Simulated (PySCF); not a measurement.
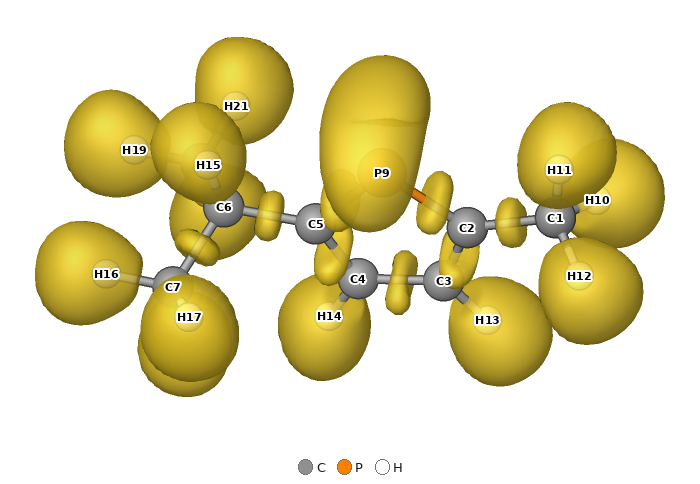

C8H12P (charge −1). Isosurface of the ELF at 0.85 (yellow), seen at a tilt. Core shells and regions of very low density are left out.

Geometry: GFN2-xTB.

Theory: PBE0/pcSseg-1, SCF density, gas phase, non-relativistic in PySCF 2.14.0.

| atom | x (Å) | y (Å) | z (Å) |
| --- | --- | --- | --- |
| C | 3.7443 | 0.3160 | 0.5528 |
| C | 2.2708 | 0.1727 | 0.3028 |
| C | 1.6999 | 0.1459 | -0.9541 |
| C | 0.3094 | 0.0108 | -0.9254 |
| C | -0.1994 | -0.0726 | 0.3560 |
| C | -1.6572 | -0.1973 | 0.7041 |
| C | -2.2946 | -1.4150 | 0.0292 |
| C | -2.4193 | 1.0752 | 0.3202 |
| P | 1.0664 | 0.0230 | 1.5720 |
| H | 4.1368 | 1.2228 | 0.0807 |
| H | 3.9452 | 0.3724 | 1.6221 |
| H | 4.3006 | -0.5351 | 0.1453 |
| H | 2.2794 | 0.2241 | -1.8691 |
| H | -0.3031 | -0.0243 | -1.8206 |
| H | -1.7355 | -0.3265 | 1.7917 |
| H | -3.3426 | -1.5216 | 0.3187 |
| H | -1.7595 | -2.3192 | 0.3122 |
| H | -2.2451 | -1.3146 | -1.0534 |
| H | -3.4752 | 1.0031 | 0.5923 |
| H | -2.3470 | 1.2449 | -0.7527 |
| H | -1.9832 | 1.9323 | 0.8293 |

Question: What do the ELF domains correspond to?

Answer: The ELF exceeds this value in seven regions between bonded C–C atoms (shared pairs), two regions between bonded C–P atoms (shared pairs), twelve regions around hydrogen nuclei and one lobe on P, pointing away from the bonds (lone pairs).

Values along some short contacts:
C–C (1.38 Å): the ELF peaks at about 0.95 between the atoms; localised, covalent bonding. C–P (1.76 Å): the ELF peaks at about 0.95 between the atoms (localised, covalent bonding).

Timing: the PBE0/pcSseg-1 NMR shielding run behind this (21 atoms in its input) took 3.6 min (wall time) on one thread (processor not recorded).
